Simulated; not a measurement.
## Electronic structure of C₃H₇ClSi (SMILES C=C[SiH2]CCl) in real space

The calculation's input:

```
crystal:
  periodic: [false, false, false]
  atoms:
    - { symbol: C, position_ang: [-2.1272, 0.2804, 0.4605] }
    - { symbol: C, position_ang: [-1.2428, -0.3432, -0.3287] }
    - { symbol: Si, position_ang: [0.5107, -0.7294, 0.0944] }
    - { symbol: C, position_ang: [1.6407, 0.6712, -0.3191] }
    - { symbol: Cl, position_ang: [3.3171, 0.2332, 0.0858] }
    - { symbol: H, position_ang: [-3.1443, 0.4549, 0.119] }
    - { symbol: H, position_ang: [-1.8801, 0.6244, 1.4617] }
    - { symbol: H, position_ang: [-1.5416, -0.6786, -1.3167] }
    - { symbol: H, position_ang: [0.8875, -1.9521, -0.6611] }
    - { symbol: H, position_ang: [0.5747, -1.0505, 1.5447] }
    - { symbol: H, position_ang: [1.3919, 1.5748, 0.2444] }
    - { symbol: H, position_ang: [1.6134, 0.9148, -1.3848] }
basis:
  gaussian:
    orbitals: cc-pVDZ
hamiltonian:
  xc: lc_wpbe
output:
  orbitals: {}
  forces: true
```

Launched as:

```sh
python
```

Not at a stationary point (largest force 1.2 eV/Å).

All numbers below come from SCF lc_wpbe, Gaussian basis.

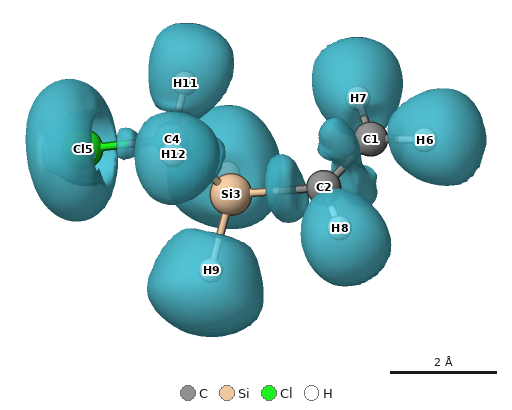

Figure 1. Isosurface of the ELF at 0.8 (cyan), seen across its widest extent. Core shells and regions of very low density are left out.

### Where are the electrons localised?

The surface consists of one region between bonded C–C atoms (shared pairs), one region between bonded C–Cl atoms (shared pairs), two regions between bonded C–Si atoms (shared pairs), seven regions around hydrogen nuclei and one ring or bowl of non-bonding electrons around Cl. Profiles from the grid: C–C (1.34 Å): the ELF peaks at about 0.90 between the atoms; a short, multiple covalent bond. C–Cl (1.78 Å): the ELF peaks at about 0.90 between the atoms, as expected for a shared electron pair.

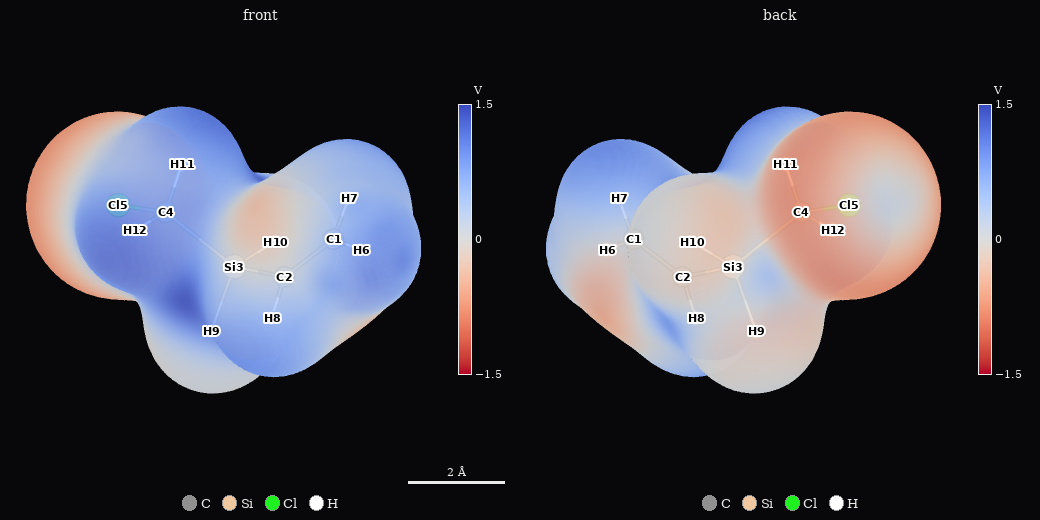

Figure 2. The electrostatic potential painted on the density surface at 0.002 e/bohr³, seen from the front and from behind; the colour scale runs from red (negative) to blue (positive).

### Describe the electrostatic potential map.

The most negative region (about −0.7 V) lies over Cl5, the most positive (about +1.3 V) over Si3.

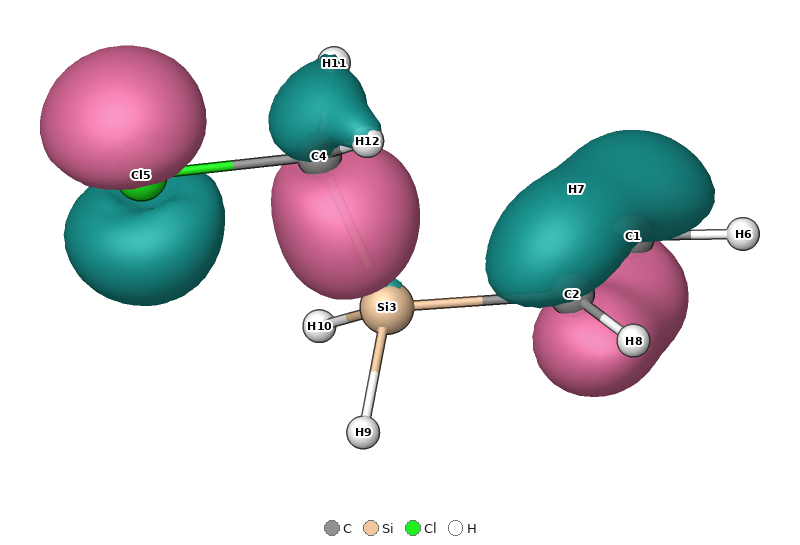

Figure 3. The HOMO at ±0.15 Å⁻³ᐟ² (teal and pink are the two phases), seen at a tilt.

### Where does this orbital lie, and at what energy?

By Hirshfeld shares it lies mainly on Cl5 (about 30 %), C1 (about 20 %), C2 (about 15 %), C4 (about 15 %) and Si3 (about 10 %). Its energy is −10.50 eV.

The run behind this (12 atoms in its input) took 6.5 s of wall time on one thread of Arm Neoverse V1. The host was shared with other jobs. The program was a development build.
